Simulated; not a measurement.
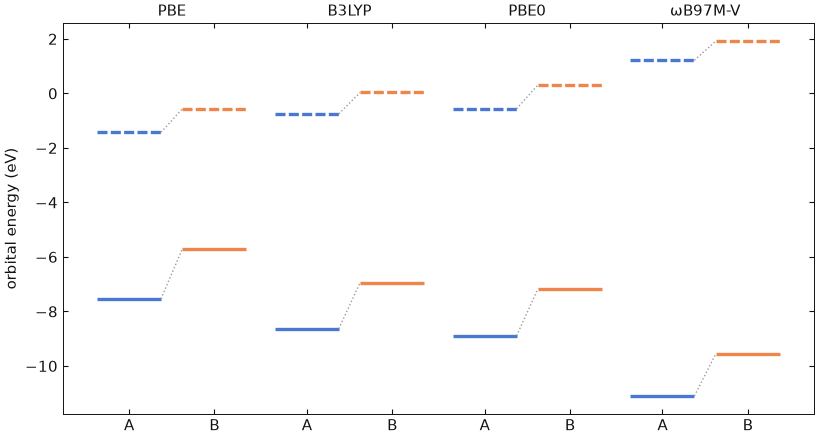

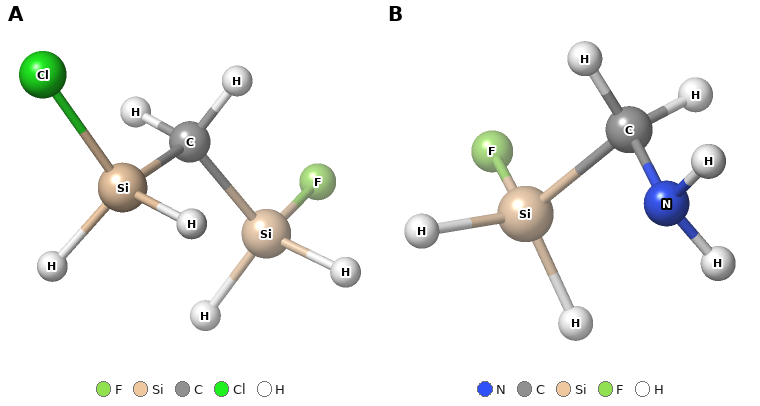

One change: A, CH₆ClFSi₂ (SMILES F[SiH2]C[SiH2]Cl), becomes B, CH₆FNSi (SMILES NC[SiH2]F). SiH₂Cl (bound through Si) on C is replaced by NH₂. HOMO (solid) and LUMO (dashed) computed in def2-TZVPP at PBE0-D4/def2-TZVP geometries, both minima by their frequencies, gas phase. Empty levels above zero depend strongly on the basis.

**What does the change do to HOMO and LUMO?**

PBE: the HOMO rises by 1.84 eV, the LUMO rises by 0.86 eV, and the separation goes from 6.11 to 5.13 eV. B3LYP: the HOMO rises by 1.69 eV, the LUMO rises by 0.79 eV, and the separation goes from 7.88 to 6.98 eV. PBE0: the HOMO rises by 1.73 eV, the LUMO rises by 0.87 eV, and the separation goes from 8.33 to 7.48 eV. ωB97M-V: the HOMO rises by 1.55 eV, the LUMO rises by 0.70 eV, and the separation goes from 12.32 to 11.47 eV.

**Do the functionals agree on the effect?**

They agree on the direction for both levels; the HOMO shift lies between 1.55 and 1.84 eV and the LUMO shift between 0.70 and 0.87 eV, while the separations themselves differ by up to 6.3 eV between functionals.

Known limits of this run: one conformer of each flexible molecule.
